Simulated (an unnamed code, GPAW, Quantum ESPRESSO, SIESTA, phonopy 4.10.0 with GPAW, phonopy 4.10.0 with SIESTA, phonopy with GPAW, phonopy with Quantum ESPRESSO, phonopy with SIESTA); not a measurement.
# SrInH3 (Pm-3m): frozen phonons in the unit cell, part 2 of 2

Aim: the zone-centre modes of SrInH3 (Pm-3m) from the forces on displaced atoms, in more than one program.

Quantum ESPRESSO 7.5; DFT LDA, plane waves, GBRV ultrasoft pseudopotentials (first level; the others are named where they enter).

So far, highest optical zone-centre mode (no LO-TO term) (cm⁻¹): step 5 (force constants by phonopy, Quantum ESPRESSO LDA (own cell)) 1390.

The structure was built from a prototype and need not be the compound's stable phase.

**7. Displaced cells, SIESTA LDA DZP (own cell)**

Level of this step: DFT LDA, numerical atomic orbitals (DZP), PseudoDojo norm-conserving pseudopotentials converted to PSML (SIESTA).

Contents of forces.py:

```python
import os
import numpy as np
from ase.io import read, write
from ase.units import Rydberg
from ase.calculators.siesta import Siesta
from ase.calculators.siesta.parameters import Species
from glob import glob

def calculator(label):
    return Siesta(label='siesta', directory=label, command='mpirun -n 4 siesta < PREFIX.fdf > PREFIX.out', xc='PW92', basis_set='DZP',
                  energy_shift=0.02 * Rydberg, mesh_cutoff=800 * Rydberg, spin='non-polarized', pseudo_path=os.path.abspath('pseudo'), symlink_pseudos=True,
                  species=[Species(symbol=e, basis_set='DZP', pseudopotential=e + '.psml') for e in ['Sr', 'In', 'H']],
                  fdf_arguments={'kgrid.MonkhorstPack': ['8 0 0 0.0', '0 8 0 0.0', '0 0 8 0.0'], 'SCF.DM.Tolerance': 1e-6, 'MaxSCFIterations': 200, 'SCF.MustConverge': True,
                                 'ElectronicTemperature': '0.01 eV', 'SCF.Mixer.Weight': 0.2, 'SCF.Mixer.History': 8, 'Diag.ParallelOverK': True,
                                 'Grid.CellSampling': ['0.5 0.5 0.0', '0.5 0.0 0.5', '0.0 0.5 0.5']})

forces = []
for name in sorted(glob('POSCAR-*')):
    atoms = read(name, format='vasp')
    atoms.calc = calculator(name.replace('POSCAR', 'disp'))
    forces.append(atoms.get_forces())
    print(name, 'energy', round(atoms.get_potential_energy(), 6), 'eV  largest force', round(float(abs(forces[-1]).max()), 5), 'eV/A', flush=True)
np.save('forces.npy', np.array(forces))
```

Contents of POSCAR:

```
Sr In H 
 1.0000000000000000
     4.5459853000000008    0.0000000000000000    0.0000000000000000
     0.0000000000000000    4.5459853000000008    0.0000000000000000
     0.0000000000000000    0.0000000000000000    4.5459853000000008
 Sr  In  H  
   1   1   3
Direct
  0.5000000000000000  0.5000000000000000  0.5000000000000000
  0.0000000000000000  0.0000000000000000  0.0000000000000000
  0.0000000000000000  0.5000000000000000  0.5000000000000000
  0.5000000000000000  0.5000000000000000  0.0000000000000000
  0.5000000000000000  0.0000000000000000  0.5000000000000000
```

Contents of displace.py:

```python
import phonopy
from phonopy.interface.calculator import read_crystal_structure, write_supercells_with_displacements

cell, info = read_crystal_structure('POSCAR', interface_mode='vasp')
ph = phonopy.Phonopy(cell, supercell_matrix=[1, 1, 1], primitive_matrix='P')
ph.generate_displacements(distance=0.03)
write_supercells_with_displacements('vasp', ph.supercell, ph.supercells_with_displacements)
ph.save('phonopy_disp.yaml')
print(len(ph.supercells_with_displacements), 'displaced supercells of', len(ph.supercell), 'atoms')
```

Run with:

```sh
$ python displace.py
$ python forces.py
```

What it wrote:

```text
POSCAR-001 energy -2777.593063 eV  largest force 0.28113 eV/A
POSCAR-002 energy -2777.597463 eV  largest force 0.02935 eV/A
POSCAR-003 energy -2777.59534 eV  largest force 0.19457 eV/A
```

Numbers from this step:

```
net force left over, by displaced cell : 4.00e-4, 1.70e-4, 2.00e-5 eV/Å
```

The largest force components lie between 0.029 and 0.28 eV/Å.

**8. From forces to phonons, SIESTA LDA DZP (own cell)**

Contents of phonons.py:

```python
import numpy as np
import phonopy

ph = phonopy.load('phonopy_disp.yaml', produce_fc=False, is_nac=False)
f = np.load('forces.npy')
ph.forces = f - f.mean(axis=1, keepdims=True)
ph.produce_force_constants()
ph.symmetrize_force_constants()
ph.run_qpoints([[0, 0, 0]])
print('THz', np.round(ph.qpoints.frequencies[0], 3))
ph.set_irreps([0, 0, 0], degeneracy_tolerance=0.05)
ph.show_irreps()
```

Run with:

```sh
$ python phonons.py
```

What it wrote:

```text
THz [-14.454 -14.454 -14.454 -10.496 -10.496 -10.496  -0.      0.      0.
   2.427   2.427   2.427  47.422  47.422  47.422]

-------------------------------
  Irreducible representations
-------------------------------
q-point: [0. 0. 0.]
Point group: m-3m
Point group at q-point: m-3m

Original rotation matrices:

     1         2         3         4         5         6
 --------  --------  --------  --------  --------  --------
  1  0  0  -1  0  0   0 -1  0   0  1  0  -1  0  0   1  0  0
  0  1  0   0 -1  0   1  0  0  -1  0  0   0 -1  0   0  1  0
  0  0  1   0  0 -1   0  0  1   0  0 -1   0  0  1   0  0 -1

     7         8         9        10        11        12
 --------  --------  --------  --------  --------  --------
  0  1  0   0 -1  0   1  0  0  -1  0  0   0 -1  0   0  1  0
 -1  0  0   1  0  0   0 -1  0   0  1  0  -1  0  0   1  0  0
  0  0  1   0  0 -1   0  0 -1   0  0  1   0  0 -1   0  0  1

    13        14        15        16        17        18
 --------  --------  --------  --------  --------  --------
 -1  0  0   1  0  0   0  1  0   0 -1  0   0  0  1   0  0 -1
  0  1  0   0 -1  0   1  0  0  -1  0  0   1  0  0  -1  0  0
  0  0 -1   0  0  1   0  0 -1   0  0  1   0  1  0   0 -1  0

    19        20        21        22        23        24
 --------  --------  --------  --------  --------  --------
  0  0  1   0  0 -1   0  0  1   0  0 -1   0  0  1   0  0 -1
  0 -1  0   0  1  0  -1  0  0   1  0  0   0  1  0   0 -1  0
  1  0  0  -1  0  0   0 -1  0   0  1  0  -1  0  0   1  0  0

    25        26        27        28        29        30
 --------  --------  --------  --------  --------  --------
  0  0 -1   0  0  1   0  0 -1   0  0  1   0  0 -1   0  0  1
  1  0  0  -1  0  0   0 -1  0   0  1  0  -1  0  0   1  0  0
  0 -1  0   0  1  0  -1  0  0   1  0  0   0  1  0   0 -1  0

    31        32        33        34        35        36
 --------  --------  --------  --------  --------  --------
  0  0 -1   0  0  1   0  1  0   0 -1  0   1  0  0  -1  0  0
[...]
37        38        39        40        41        42
 --------  --------  --------  --------  --------  --------
[...]
43        44        45        46        47        48
 --------  --------  --------  --------  --------  --------
[...]
Transformation matrix:

 1.000  0.000  0.000
 0.000  1.000  0.000
 0.000  0.000  1.000

Rotation matrices after transformation matrix:

     E         i        C4        S4       C4^2       sgh
 --------  --------  --------  --------  --------  --------
[...]
C4        S4       C4^2       sgh       C2        sgd
 --------  --------  --------  --------  --------  --------
[...]
C4^2       sgh       C2        sgd       C3        S6
 --------  --------  --------  --------  --------  --------
[...]
C2        sgd       C3        S6        C4        S4
 --------  --------  --------  --------  --------  --------
[...]
C3        S6        C2        sgd       C3        S6
 --------  --------  --------  --------  --------  --------
[...]
C4        S4        C3        S6        C4        S4
 --------  --------  --------  --------  --------  --------
[...]
0  1  0   0 -1  0   0  0  1   0  0 -1   0  0  1   0  0 -1
  1  0  0  -1  0  0   1  0  0  -1  0  0   0 -1  0   0  1  0

    C3        S6        C2        sgd       C3        S6
 --------  --------  --------  --------  --------  --------
  0 -1  0   0  1  0  -1  0  0   1  0  0   0 -1  0   0  1  0
  0  0  1   0  0 -1   0  0  1   0  0 -1   0  0 -1   0  0  1
 -1  0  0   1  0  0   0  1  0   0 -1  0   1  0  0  -1  0  0

    C2        sgd       C3        S6        C4        S4
 --------  --------  --------  --------  --------  --------
 -1  0  0   1  0  0   0  1  0   0 -1  0   1  0  0  -1  0  0
  0  0 -1   0  0  1   0  0 -1   0  0  1   0  0 -1   0  0  1
  0 -1  0   0  1  0  -1  0  0   1  0  0   0  1  0   0 -1  0

Character table:

  1 ( -14.454): T1u
    ( 3,   0.0) ( 3, 180.0) ( 1,   0.0) ( 1, 180.0) ( 1, 180.0) ( 1,   0.0)
    ( 1,   0.0) ( 1, 180.0) ( 1, 180.0) ( 1,   0.0) ( 1, 180.0) ( 1,   0.0)
    ( 1, 180.0) ( 1,   0.0) ( 1, 180.0) ( 1,   0.0) ( 0,   0.0) ( 0,   0.0)
    ( 1, 180.0) ( 1,   0.0) ( 0,   0.0) ( 0,   0.0) ( 1,   0.0) ( 1, 180.0)
    ( 0,   0.0) ( 0,   0.0) ( 1, 180.0) ( 1,   0.0) ( 0,   0.0) ( 0,   0.0)
    ( 1,   0.0) ( 1, 180.0) ( 0,   0.0) ( 0,   0.0) ( 1,   0.0) ( 1, 180.0)
    ( 0,   0.0) ( 0,   0.0) ( 1, 180.0) ( 1,   0.0) ( 0,   0.0) ( 0,   0.0)
    ( 1, 180.0) ( 1,   0.0) ( 0,   0.0) ( 0,   0.0) ( 1,   0.0) ( 1, 180.0)

  4 ( -10.496): T2u
    ( 3,   0.0) ( 3, 180.0) ( 1, 180.0) ( 1,   0.0) ( 1, 180.0) ( 1,   0.0)
    ( 1, 180.0) ( 1,   0.0) ( 1, 180.0) ( 1,   0.0) ( 1,   0.0) ( 1, 180.0)
    ( 1, 180.0) ( 1,   0.0) ( 1,   0.0) ( 1, 180.0) ( 0,   0.0) ( 0,   0.0)
    ( 1,   0.0) ( 1, 180.0) ( 0,   0.0) ( 0,   0.0) ( 1, 180.0) ( 1,   0.0)
    ( 0,   0.0) ( 0,   0.0) ( 1,   0.0) ( 1, 180.0) ( 0,   0.0) ( 0,   0.0)
    ( 1, 180.0) ( 1,   0.0) ( 0,   0.0) ( 0,   0.0) ( 1, 180.0) ( 1,   0.0)
    ( 0,   0.0) ( 0,   0.0) ( 1,   0.0) ( 1, 180.0) ( 0,   0.0) ( 0,   0.0)
    ( 1,   0.0) ( 1, 180.0) ( 0,   0.0) ( 0,   0.0) ( 1, 180.0) ( 1,   0.0)

  7 (  -0.000): T1u
[...]
10 (   2.427): T1u
[...]
13 (  47.422): T1u
    ( 3,   0.0) ( 3, 180.0) ( 1,   0.0) ( 1, 180.0) ( 1, 180.0) ( 1,   0.0)
    ( 1,   0.0) ( 1, 180.0) ( 1, 180.0) ( 1,   0.0) ( 1, 180.0) ( 1,   0.0)
    ( 1, 180.0) ( 1,   0.0) ( 1, 180.0) ( 1,   0.0) ( 0,   0.0) ( 0,   0.0)
    ( 1, 180.0) ( 1,   0.0) ( 0,   0.0) ( 0,   0.0) ( 1,   0.0) ( 1, 180.0)
    ( 0,   0.0) ( 0,   0.0) ( 1, 180.0) ( 1,   0.0) ( 0,   0.0) ( 0,   0.0)
    ( 1,   0.0) ( 1, 180.0) ( 0,   0.0) ( 0,   0.0) ( 1,   0.0) ( 1, 180.0)
    ( 0,   0.0) ( 0,   0.0) ( 1, 180.0) ( 1,   0.0) ( 0,   0.0) ( 0,   0.0)
    ( 1, 180.0) ( 1,   0.0) ( 0,   0.0) ( 0,   0.0) ( 1,   0.0) ( 1, 180.0)
```

Numbers from this step:

| Item | Value |
| --- | --- |
| highest optical zone-centre mode (no LO-TO term) | 1582 cm⁻¹ |
| lowest optical zone-centre mode | -482.1 cm⁻¹ |

No LO-TO term; unit eigenvectors of the mass-weighted matrix. Modes at Γ, with each element's share of the kinetic energy (negative means imaginary):

```csv
mode,frequency (cm⁻¹),symmetry,Sr %,In %,H %
1,-482.1,T1u,0,2,98
2,-482.1,T1u,0,2,98
3,-482.1,T1u,0,2,98
4,-350.1,T2u,0,0,100
5,-350.1,T2u,0,0,100
6,-350.1,T2u,0,0,100
7,0.0,T1u,43,56,1
8,0.0,T1u,43,56,1
9,0.0,T1u,43,56,1
10,81.0,T1u,56,42,1
11,81.0,T1u,56,42,1
12,81.0,T1u,56,42,1
13,1581.8,T1u,1,0,99
14,1581.8,T1u,1,0,99
15,1581.8,T1u,1,0,99
```

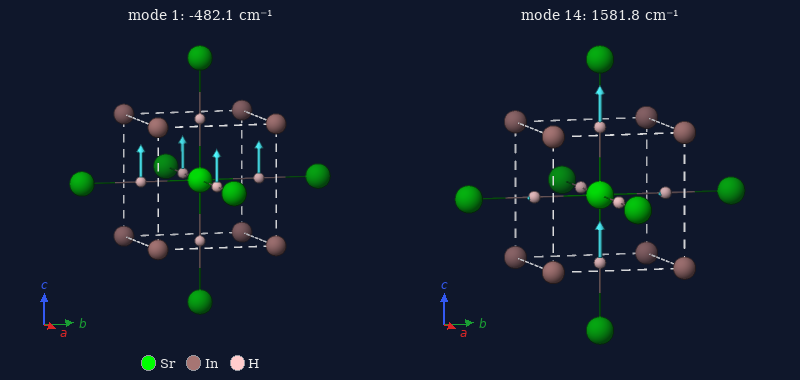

Displacement patterns of modes 1 and 14 at Γ; arrows are exaggerated. Some periodic images of atoms are drawn too.

The highest optical mode goes from 1390 cm⁻¹ in the first level to 1582 cm⁻¹, in a cell 4.4 % larger.

**9. The two compared: Quantum ESPRESSO LDA GBRV ultrasoft 40 (own cell) and SIESTA LDA DZP (own cell)**

Both runs label their modes, so like is set beside like.

Worked out from the results:

```yaml
root_mean_square_difference: 115.3 cm⁻¹
largest_difference: 191.5 cm⁻¹
```

Optical modes, paired by symmetry label. Frequencies side by side, by row:

```csv
q (reciprocal lattice),mode,Quantum ESPRESSO LDA GBRV ultrasoft 40 (own cell) (cm⁻¹),SIESTA LDA DZP (own cell) (cm⁻¹)
0 0 0,1,-549.9,-482.1
0 0 0,2,-549.9,-482.1
0 0 0,3,-549.9,-482.1
0 0 0,4,-458.6,-350.1
0 0 0,5,-458.6,-350.1
0 0 0,6,-458.6,-350.1
0 0 0,10,67.85,80.95
0 0 0,11,67.85,80.95
0 0 0,12,67.85,80.95
0 0 0,13,1390,1582
0 0 0,14,1390,1582
0 0 0,15,1390,1582
```

The largest difference on the solved modes is 191.5 cm⁻¹, 14 % of the first level's highest frequency, on a mode that goes from 1390 to 1582 cm⁻¹.

**10. Forces on displaced atoms, GPAW LDA dzp**

Atomic orbitals (dzp) on a grid make a smaller and less complete basis than plane waves.

This step: DFT LDA, scalar-relativistic, numerical atomic orbitals (dzp), GPAW PAW setups (GPAW 26.7.0).

Contents of forces.py:

```python
import os
import numpy as np
from ase.io import read, write
from gpaw import GPAW, FermiDirac
from glob import glob
from ase.parallel import parprint, world

def calculator(label):
    return GPAW(mode='lcao', basis='dzp', h=0.14, xc='LDA', kpts={'size': (8, 8, 8), 'gamma': True},
                occupations=FermiDirac(0.01), convergence={'density': 1e-7}, maxiter=200, txt=label + '.txt')

forces = []
for name in sorted(glob('POSCAR-*')):
    atoms = read(name, format='vasp')
    atoms.calc = calculator(name.replace('POSCAR', 'disp'))
    forces.append(atoms.get_forces())
    parprint(name, 'energy', round(atoms.get_potential_energy(), 6), 'eV  largest force', round(float(abs(forces[-1]).max()), 5), 'eV/A', flush=True)
if world.rank == 0:
    np.save('forces.npy', np.array(forces))
```

Contents of POSCAR:

```
Sr In H 
 1.0000000000000000
     4.4812103000000016    0.0000000000000000    0.0000000000000000
     0.0000000000000000    4.4812103000000016    0.0000000000000000
     0.0000000000000000    0.0000000000000000    4.4812103000000016
 Sr  In  H  
   1   1   3
Direct
  0.4999999999999999  0.4999999999999999  0.4999999999999999
  0.0000000000000000  0.0000000000000000  0.0000000000000000
  0.0000000000000000  0.4999999999999999  0.4999999999999999
  0.4999999999999999  0.4999999999999999  0.0000000000000000
  0.4999999999999999  0.0000000000000000  0.4999999999999999
```

displace.py is that of step 7.

Run with:

```sh
$ python displace.py
$ mpirun -n 4 gpaw python forces.py
```

What it wrote:

```text
POSCAR-001 energy -14.849198 eV  largest force 0.20979 eV/A
POSCAR-002 energy -14.852461 eV  largest force 0.03214 eV/A
POSCAR-003 energy -14.850758 eV  largest force 0.15654 eV/A
```

Numbers from this step:

```
net force left over, by displaced cell : 0.00213, 0.0013, 0.00469 eV/Å
```

The largest force components lie between 0.032 and 0.21 eV/Å.

**11. From forces to phonons, GPAW LDA dzp**

phonons.py is that of step 8.

Run with:

```sh
$ python phonons.py
```

What it wrote:

```text
THz [-16.312 -16.312 -16.312 -12.214 -12.214 -12.214  -0.     -0.      0.
   2.074   2.074   2.074  42.333  42.333  42.333]

-------------------------------
  Irreducible representations
-------------------------------
q-point: [0. 0. 0.]
Point group: m-3m
Point group at q-point: m-3m

Original rotation matrices:

     1         2         3         4         5         6
 --------  --------  --------  --------  --------  --------
  1  0  0  -1  0  0   0 -1  0   0  1  0  -1  0  0   1  0  0
  0  1  0   0 -1  0   1  0  0  -1  0  0   0 -1  0   0  1  0
  0  0  1   0  0 -1   0  0  1   0  0 -1   0  0  1   0  0 -1

     7         8         9        10        11        12
 --------  --------  --------  --------  --------  --------
[...]
13        14        15        16        17        18
 --------  --------  --------  --------  --------  --------
[...]
37        38        39        40        41        42
[...]
43        44        45        46        47        48
[...]
Transformation matrix:

 1.000  0.000  0.000
[...]
C2        sgd       C3        S6        C4        S4
[...]
C3        S6        C2        sgd       C3        S6
[...]
C4        S4        C3        S6        C4        S4
[...]
C3        S6        C2        sgd       C3        S6
 --------  --------  --------  --------  --------  --------
[...]
C2        sgd       C3        S6        C4        S4
 --------  --------  --------  --------  --------  --------
[...]
0  0 -1   0  0  1   0  0 -1   0  0  1   0  0 -1   0  0  1
  0 -1  0   0  1  0  -1  0  0   1  0  0   0  1  0   0 -1  0

Character table:

  1 ( -16.312): T1u
    ( 3,   0.0) ( 3, 180.0) ( 1,   0.0) ( 1, 180.0) ( 1, 180.0) ( 1,   0.0)
    ( 1,   0.0) ( 1, 180.0) ( 1, 180.0) ( 1,   0.0) ( 1, 180.0) ( 1,   0.0)
    ( 1, 180.0) ( 1,   0.0) ( 1, 180.0) ( 1,   0.0) ( 0,   0.0) ( 0,   0.0)
[...]
4 ( -12.214): T2u
[...]
7 (  -0.000): T1u
[...]
10 (   2.074): T1u
[...]
13 (  42.333): T1u
[...]
( 0,   0.0) ( 0,   0.0) ( 1, 180.0) ( 1,   0.0) ( 0,   0.0) ( 0,   0.0)
    ( 1, 180.0) ( 1,   0.0) ( 0,   0.0) ( 0,   0.0) ( 1,   0.0) ( 1, 180.0)
```

Numbers from this step:

```
highest optical zone-centre mode (no LO-TO term) : 1412 cm⁻¹
lowest optical zone-centre mode                  : -544.1 cm⁻¹
```

No LO-TO term; unit eigenvectors of the mass-weighted matrix. The modes at Γ (shares of kinetic energy by element, %) (negative means imaginary):

```csv
mode,frequency (cm⁻¹),symmetry,Sr %,In %,H %
1,-544.1,T1u,0,1,99
2,-544.1,T1u,0,1,99
3,-544.1,T1u,0,1,99
4,-407.4,T2u,0,0,100
5,-407.4,T2u,0,0,100
6,-407.4,T2u,0,0,100
7,0.0,T1u,43,56,1
8,0.0,T1u,43,56,1
9,0.0,T1u,43,56,1
10,69.2,T1u,56,43,1
11,69.2,T1u,56,43,1
12,69.2,T1u,56,43,1
13,1412.1,T1u,1,0,99
14,1412.1,T1u,1,0,99
15,1412.1,T1u,1,0,99
```

The highest optical mode goes from 1390 cm⁻¹ in the first level to 1412 cm⁻¹ in the same cell.

**12. The two compared: Quantum ESPRESSO LDA GBRV ultrasoft 40 (own cell) and GPAW LDA dzp**

Worked out from the results:

```
root-mean-square difference : 27.95 cm⁻¹
largest difference          : 51.16 cm⁻¹
```

Optical modes, paired by symmetry label. Frequencies side by side, by row:

```csv
q (reciprocal lattice),mode,Quantum ESPRESSO LDA GBRV ultrasoft 40 (own cell) (cm⁻¹),GPAW LDA dzp (cm⁻¹)
0 0 0,1,-549.9,-544.1
0 0 0,2,-549.9,-544.1
0 0 0,3,-549.9,-544.1
0 0 0,4,-458.6,-407.4
0 0 0,5,-458.6,-407.4
0 0 0,6,-458.6,-407.4
0 0 0,10,67.85,69.19
0 0 0,11,67.85,69.19
0 0 0,12,67.85,69.19
0 0 0,13,1390,1412
0 0 0,14,1390,1412
0 0 0,15,1390,1412
```

The largest difference on the solved modes is 51.2 cm⁻¹, 3.7 % of the first level's highest frequency, on a mode that goes from 459i to 407i cm⁻¹.

**13. The ladder**

Results are set side by side.

Optical modes at the zone centre, no LO-TO term. Levels:

```csv
level,volume (Å³/atom),highest (cm⁻¹),median (cm⁻¹),lowest optical (cm⁻¹),imaginary modes
Quantum ESPRESSO LDA GBRV ultrasoft 40 (own cell),18,1390,-195.4,-549.9,6
SIESTA LDA DZP (own cell),18.79,1582,-134.6,-482.1,6
GPAW LDA dzp,18,1412,-169.1,-544.1,6
```

The highest mode spans 1390.4 to 1581.8 cm⁻¹ over the rows.

**14. Summary of results**

```
space group after relaxation                                                       : Pm-3m
highest and lowest optical mode, Quantum ESPRESSO LDA GBRV ultrasoft 40 (own cell) : 1390 and -550 cm⁻¹
highest and lowest optical mode, SIESTA LDA DZP (own cell)                         : 1582 and -482 cm⁻¹
highest and lowest optical mode, GPAW LDA dzp                                      : 1412 and -544 cm⁻¹
highest optical zone-centre mode (no LO-TO term) (first level)                     : 1390 cm⁻¹
```

With Quantum ESPRESSO LDA the optical modes of SrInH3 at the zone centre run from 550i to 1390 cm⁻¹, so the structure is a saddle point at this level. Without the LO-TO term the highest polar mode is the transverse one. In the first level's cell, GPAW LDA dzp misses Quantum ESPRESSO LDA GBRV ultrasoft 40 by 2.0 % of its highest frequency (root mean square). Each in its own relaxed cell, SIESTA LDA DZP misses Quantum ESPRESSO LDA GBRV ultrasoft 40 by 8.3 % of its highest frequency (root mean square). SIESTA LDA DZP (own cell) and GPAW LDA dzp stand 6.8 % apart by the same measure. Imaginary modes count as negative numbers here; near zero a small change of the force constants moves a frequency far, so these shares overstate differences in soft modes and another measure could rank the levels otherwise. Every level has imaginary modes at the zone centre, so this structure is a saddle point. No LO-TO term was added to the displaced-cell results, so polar modes near Γ lack their splitting. These are harmonic frequencies at zero temperature: anharmonic shifts and linewidths and thermal expansion are left out. The unnamed code's run uses PAW files made for PBE under another functional. The structure is a hypothetical one, built on a prototype.

[Host names and launcher messages were left out of these logs when they were recorded.]

[Logs are printed without paths, hosts, clocks, repeated set-up lines and the standing remarks that a program may print on its own settings, such as how far it seeks lower states.]

[Hosts, paths, dates, database ids (printed as entryN), source tags and the programs' standing remarks are cut or masked in the printed files.]
